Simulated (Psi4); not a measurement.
# One shape, several levels: doublet C3H5NO+

Wanted: a comparison of 3 runs (UB3LYP/6-31G*, U-wB97X-V/def2-SVP, UTPSSh/def2-SVP) of doublet C3H5NO+. 

The results are computed with Psi4 1.11.

### 1 Starting point

C3H5NO+: 10 atoms, total charge +1, spin state doublet. As SMILES of the parent species, `COCC#N`. The shape is that of a PBE0-D4/def2-TZVP optimisation. This is one conformer, not always the lowest. That shape belongs to the parent species and isn't relaxed for this state.

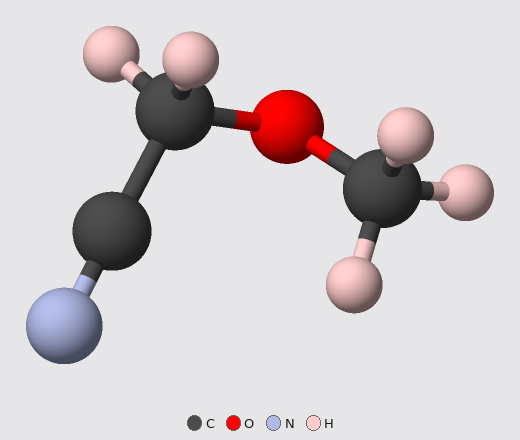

The structure, seen from a chosen angle (carbon dark grey, oxygen red, nitrogen light blue, hydrogen pink).

### 2 The energy at UB3LYP/6-31G(d) (spherical functions) (run 1)

calc.inp

```
memory 2200 mb

molecule geom {
  1 2
  C     -2.53431171     0.37626337     0.28742734
  O     -0.89433179    -0.57200120    -1.58736994
  C      1.50671643    -1.14199929    -0.67616290
  C      2.91142545     1.10505515     0.16193063
  N      3.98119941     2.87278055     0.82979764
  H     -4.35494944     0.68948547    -0.61784596
  H     -1.84286092     2.16761035     1.06427486
  H     -2.76582205    -0.98617248     1.83437605
  H      2.55712070    -2.03404451    -2.21230237
  H      1.43587060    -2.47697742     0.91589356
  units bohr
  symmetry c1
  no_reorient
  no_com
}

set basis 6-31G*
set reference uks
set puream true
set e_convergence 1e-09
set d_convergence 1e-08
set scf_type pk
set dft_radial_points 99
set dft_spherical_points 590
set maxiter 100

energy_value, wavefunction = energy('b3lyp', return_wfn=True)
oeprop(wavefunction, 'LOWDIN_CHARGES', 'QUADRUPOLE', 'MAYER_INDICES')
```

Started as:

```
$ psi4 calc.inp calc.out -n 1
```

calc.out:

```text
[...]
  Running in c1 symmetry.
[...]
  Nuclear repulsion =  160.882146590897634
[...]
  Multiplicity = 2
[...]
  Nalpha       = 19
  Nbeta        = 18
[...]
    Number of basis functions: 80
[...]
   @UKS iter   1:  -246.65512152616097   -1.19337e-01   8.04181e-03 DIIS/ADIIS
[...]
   @UKS iter  21:  -246.86304464147602   -4.29168e-12   7.80124e-09 DIIS
[...]
   @S^2 Observed:                7.540886026E-01
[...]
    Orbital Energies [Eh]
    ---------------------
    Alpha Occupied:
       1A    -19.569154     2A    -14.568312     3A    -10.533208
       4A    -10.495462     5A    -10.451749     6A     -1.423643
       7A     -1.133913     8A     -1.045752     9A     -0.955365
      10A     -0.835324    11A     -0.814434    12A     -0.789099
      13A     -0.716137    14A     -0.674043    15A     -0.644942
      16A     -0.636748    17A     -0.575996    18A     -0.561911
      19A     -0.549802
    Alpha Virtual:
      20A     -0.224573    21A     -0.180617    22A     -0.129214
      23A     -0.112633    24A     -0.083244    25A     -0.071066
[...]
  @UKS Final Energy:  -246.86304464147602
   => Energetics <=
    Nuclear Repulsion Energy =            160.8821465908976336
    One-Electron Energy =                -643.0651509946985698
    Two-Electron Energy =                 262.1991648695577624
    DFT Exchange-Correlation Energy =     -26.8792051072328171
    Empirical Dispersion Energy =           0.0000000000000000
    VV10 Nonlocal Energy =                  0.0000000000000000
    Total Energy =                       -246.8630446414760229
[...]
 Multipole Moments:
 ------------------------------------------------------------------------------------
     Multipole            Electronic (a.u.)      Nuclear  (a.u.)        Total (a.u.)
 ------------------------------------------------------------------------------------
 L = 1.  Multiply by 2.5417464519 to convert [e a0] to [Debye]
 Dipole X            :        -27.8209336           27.0460815           -0.7748521
 Dipole Y            :        -15.8159657           14.9292710           -0.8866947
 Dipole Z            :          7.1959175           -7.2668095           -0.0708919
 Magnitude           :                                                    1.1796817
 L = 2.  Multiply by 1.3450342976 to convert [e a0^2] to [Debye ang]
 Quadrupole XX       :       -274.2791048          258.9763296          -15.3027752
 Quadrupole XY       :        -78.2678145           74.3829265           -3.8848880
[...]
```

Run time: 87 s. Hardware: 1 thread of AMD EPYC 7R43 (Zen 3), shared host; peak memory 1.4 GiB.

### 3 A single-point energy at U-wB97X-V/def2-SVP (run 2)

calc.py

```python
import psi4

psi4.set_memory(2200000000)
psi4.set_num_threads(1)
psi4.core.set_output_file('run.log', False)

m = psi4.geometry("""
1 2
C     -2.53431171     0.37626337     0.28742734
O     -0.89433179    -0.57200120    -1.58736994
C      1.50671643    -1.14199929    -0.67616290
C      2.91142545     1.10505515     0.16193063
N      3.98119941     2.87278055     0.82979764
H     -4.35494944     0.68948547    -0.61784596
H     -1.84286092     2.16761035     1.06427486
H     -2.76582205    -0.98617248     1.83437605
H      2.55712070    -2.03404451    -2.21230237
H      1.43587060    -2.47697742     0.91589356
units bohr
symmetry c1
""")

options = {'basis': 'def2-SVP', 'reference': 'uks', 'puream': True, 'e_convergence': 1e-09, 'd_convergence': 1e-08, 'scf_type': 'pk', 'dft_radial_points': 99, 'dft_spherical_points': 590, 'maxiter': 100}
psi4.set_options(options)

energy_value, wavefunction = psi4.energy('wb97x-v', molecule=m, return_wfn=True)
print('E =', round(energy_value, 9))
```

Started as:

```
$ python calc.py
```

run.log:

```text
[...]
  Running in c1 symmetry.
[...]
  Nuclear repulsion =  160.882146590897634
[...]
  Multiplicity = 2
[...]
  Nalpha       = 19
  Nbeta        = 18
[...]
    Number of basis functions: 95
[...]
   @UKS iter   1:  -246.44702349638578   -3.55197e-01   5.60635e-03 DIIS/ADIIS
[...]
   @UKS iter  21:  -246.59661456419687   -6.13909e-12   7.07161e-09 DIIS
[...]
   @S^2 Observed:                7.542904794E-01
[...]
    Orbital Energies [Eh]
    ---------------------
    Alpha Occupied:
       1A    -19.663711     2A    -14.636191     3A    -10.635720
       4A    -10.608882     5A    -10.534488     6A     -1.558964
       7A     -1.242300     8A     -1.174371     9A     -1.078223
      10A     -0.963801    11A     -0.937251    12A     -0.913989
      13A     -0.827855    14A     -0.785913    15A     -0.759469
      16A     -0.753934    17A     -0.669439    18A     -0.660130
      19A     -0.646276
    Alpha Virtual:
      20A     -0.128898    21A     -0.080248    22A     -0.056366
      23A     -0.028252    24A     -0.012102    25A     -0.000222
[...]
  @UKS Final Energy:  -246.59661456419687
   => Energetics <=
    Nuclear Repulsion Energy =            160.8821465908976336
    One-Electron Energy =                -642.4550543476213988
    Two-Electron Energy =                 257.9156508730358723
    DFT Exchange-Correlation Energy =     -23.0874745198009705
    Empirical Dispersion Energy =           0.0000000000000000
    VV10 Nonlocal Energy =                  0.1481168392920439
    Total Energy =                       -246.5966145641968410
[...]
 Multipole Moments:
 ------------------------------------------------------------------------------------
     Multipole            Electronic (a.u.)      Nuclear  (a.u.)        Total (a.u.)
 ------------------------------------------------------------------------------------
 L = 1.  Multiply by 2.5417464519 to convert [e a0] to [Debye]
 Dipole X            :          2.6802456           -4.5366544           -1.8564088
 Dipole Y            :          0.9892527           -2.4505091           -1.4612564
 Dipole Z            :         -0.9413042            1.0244646            0.0831604
 Magnitude           :                                                    2.3639881
[...]
```

On the terminal:

```text
E = -246.596614564
```

Run time: 7.5 min. Hardware: 1 thread of AMD EPYC 7R43 (Zen 3), shared host; peak memory 1.1 GiB.

### 4 Energy and gradient at UTPSSh/def2-SVP (run 3)

job.py

```python
import psi4

psi4.set_memory(2200000000)
psi4.set_num_threads(1)
psi4.core.set_output_file('output.dat', False)

mol = psi4.geometry("""
1 2
C
O 1 1.410394
C 2 1.392071 1 113.26936
C 3 1.470776 2 112.98986 1 -66.06728
N 4 1.149097 2 146.86588 3 -178.98084
H 1 1.088659 2 106.80893 3 -178.07636
H 1 1.096115 6 109.19488 2 120.67198
H 1 1.097692 6 109.23173 7 119.11573
H 3 1.092058 2 107.4814 1 174.31056
H 3 1.100107 9 108.04816 2 120.9477
units angstrom
symmetry c1
""")

psi4.set_options({
    'basis': 'def2-SVP',
    'reference': 'uks',
    'puream': True,
    'e_convergence': 1e-09,
    'd_convergence': 1e-08,
    'scf_type': 'pk',
    'dft_radial_points': 99,
    'dft_spherical_points': 590,
    'maxiter': 100,
})

energy_value, wavefunction = psi4.gradient("tpssh", return_wfn=True)
print('gradient / Eh bohr^-1')
print(energy_value.np.round(6))
print(f'energy = {wavefunction.energy():.10f} Eh')
```

Started as:

```
$ python job.py
```

output.dat:

```text
[...]
  Running in c1 symmetry.
[...]
  Nuclear repulsion =  160.882138354577449
[...]
  Multiplicity = 2
[...]
  Nalpha       = 19
  Nbeta        = 18
[...]
    Number of basis functions: 95
[...]
   @UKS iter   1:  -246.48750191720333   -4.83346e-02   6.80553e-03 ADIIS/DIIS
[...]
   @UKS iter  20:  -246.69836550879776   -4.17799e-12   6.64624e-09 DIIS
[...]
   @S^2 Observed:                7.540954805E-01
[...]
  @UKS Final Energy:  -246.69836550879776
   => Energetics <=
    Nuclear Repulsion Energy =            160.8821383545774495
    One-Electron Energy =                -642.7591694174211625
    Two-Electron Energy =                 265.2201489082014518
    DFT Exchange-Correlation Energy =     -30.0414833541555417
    Empirical Dispersion Energy =           0.0000000000000000
    VV10 Nonlocal Energy =                  0.0000000000000000
    Total Energy =                       -246.6983655087977638
[...]
 Multipole Moments:
 ------------------------------------------------------------------------------------
     Multipole            Electronic (a.u.)      Nuclear  (a.u.)        Total (a.u.)
 ------------------------------------------------------------------------------------
 L = 1.  Multiply by 2.5417464519 to convert [e a0] to [Debye]
 Dipole X            :         -2.1619173            3.8558780            1.6939606
 Dipole Y            :         -1.5321425            2.4077032            0.8755607
 Dipole Z            :          2.0263251           -2.6402509           -0.6139259
 Magnitude           :                                                    2.0032509
[...]
  -Total Gradient:
     Atom            X                  Y                   Z
    ------   -----------------  -----------------  -----------------
       1        0.000236027297    -0.032954609099     0.005680071492
       2       -0.005701982613     0.004525823994     0.022234438716
       3        0.010627956819     0.016825844424    -0.034570990390
       4       -0.025804412968    -0.016152998790     0.002234524580
       5        0.027623260480     0.016997625644     0.004271685882
       6        0.000265246916    -0.005714800831     0.000160283883
       7        0.007696696306     0.009227956758     0.000238965519
       8       -0.005898555060     0.009603794059    -0.001132344264
       9       -0.001791999886    -0.002649326064    -0.005675470859
      10       -0.007253834092     0.000304779160     0.006540510234
[...]
```

On the terminal:

```text
gradient / Eh bohr^-1
[[ 0.000236 -0.032955  0.00568 ]
 [-0.005702  0.004526  0.022234]
 [ 0.010628  0.016826 -0.034571]
 [-0.025804 -0.016153  0.002235]
 [ 0.027623  0.016998  0.004272]
 [ 0.000265 -0.005715  0.00016 ]
 [ 0.007697  0.009228  0.000239]
 [-0.005899  0.009604 -0.001132]
 [-0.001792 -0.002649 -0.005675]
 [-0.007254  0.000305  0.006541]]
energy = -246.6983655088 Eh
```

Run time: 4.4 min. Hardware: 1 thread of AMD EPYC 7R43 (Zen 3), shared host; peak memory 1.2 GiB.

### 5 Overview of the runs

| run | level | task | energy (Eh) | HOMO energy (eV) | LUMO energy (eV) | ⟨S²⟩ | wall time |
| --- | --- | --- | --- | --- | --- | --- | --- |
| 1 | UB3LYP/6-31G* (spherical functions) | energy | -246.863045 | -14.87 | -13.36 | 0.754 | 87 s |
| 2 | U-wB97X-V/def2-SVP | energy | -246.596615 | -17.55 | -11.02 | 0.754 | 7.5 min |
| 3 | UTPSSh/def2-SVP | gradient | -246.698366 | -14.61 | -13.60 | 0.754 | 4.4 min |

### 6 Outcome

```
                                 quantity          value
                      run 3: total energy  -246.69837 Eh
run 3: HOMO energy (highest over α and β)      -14.61 eV
 run 3: LUMO energy (lowest over α and β)      -13.60 eV
                              run 3: ⟨S²⟩          0.754
          run 3: largest force on an atom     2.051 eV/Å
```

**Reading.** Totals of different functionals can't be ranked against each other. All runs together took 13 min, the longest 7.5 min.
